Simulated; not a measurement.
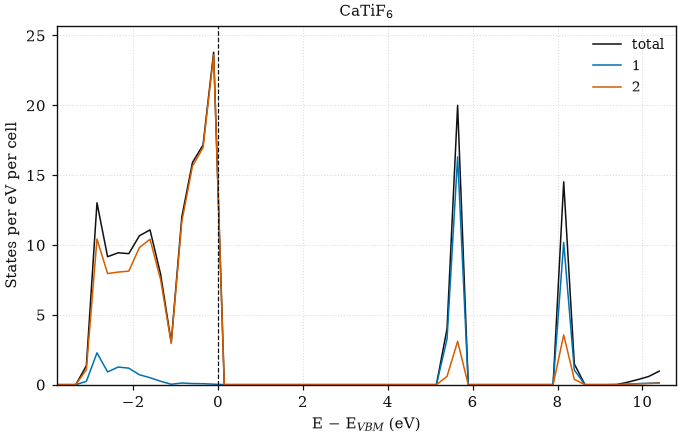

Density of states. Energies are counted from the top of the valence band. The partial curves are projected on Löwdin-orthogonalised atomic shells.

System: CaTiF$_{6}$, space group R-3, 8 atoms in the cell, a structure borrowed from another compound.

DFT with r2SCAN, PAW plane waves, spin-polarised, 5×4×4 k mesh, cold smearing of 0.096 eV.

Assign each number in the legend. The candidates: F, Ti.

1 is Ti; 2 is F.

Is there a gap at the Fermi level, and how wide?

There is a gap; over the k points computed it is 5.46 eV.

The structure was built from a prototype or by substitution, so it need not be a known phase. The atoms aren't at rest in this cell (largest force 0.7 eV/Å), so the relaxed material can differ. Some starting moments didn't survive the run.

Run time: the run behind this (8 atoms in its input) needed 76 s (wall time) on one thread (processor not recorded). The program was a development build.
